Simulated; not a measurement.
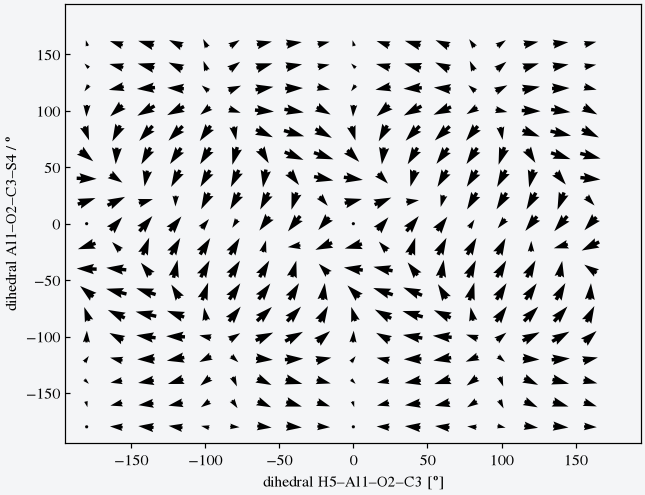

CH₃AlOS, SMILES [AlH2][O]C=S. The first coordinate is: dihedral H5–Al1–O2–C3; the second: dihedral Al1–O2–C3–S4. Nothing is relaxed (all other coordinates rigid). The grid has 18 × 18 points; 164 points were computed and 160 follow by symmetry. Points are written as (first, second). Method: RKS PBE0-D4/def2-SVP.

In the figure: arrows along the force (downhill), their lengths compressed.

### The arrows alone are given. Where are the wells?

The arrows converge at about (−85°, 0°); about (85°, 0°); (0°, −180°) (20.5 kJ/mol up); (−180°, −180°) (21.0 kJ/mol up) (read from the interpolated surface).

The energy map of the same scan:

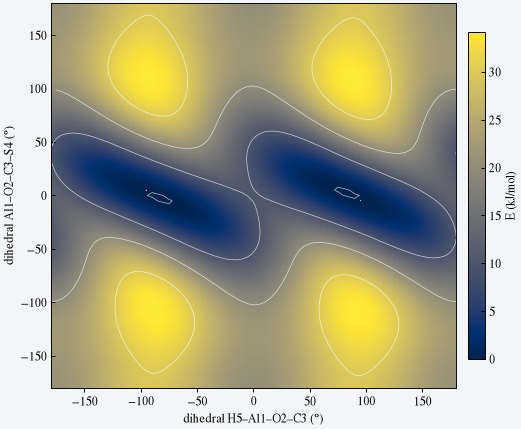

Energies are in kJ/mol, from the lowest grid point; between grid points the surface is interpolated.

The run behind this (7 atoms in its input) took 8 min on one thread of Arm Neoverse V1. The host was shared with other jobs. The program was a development build.
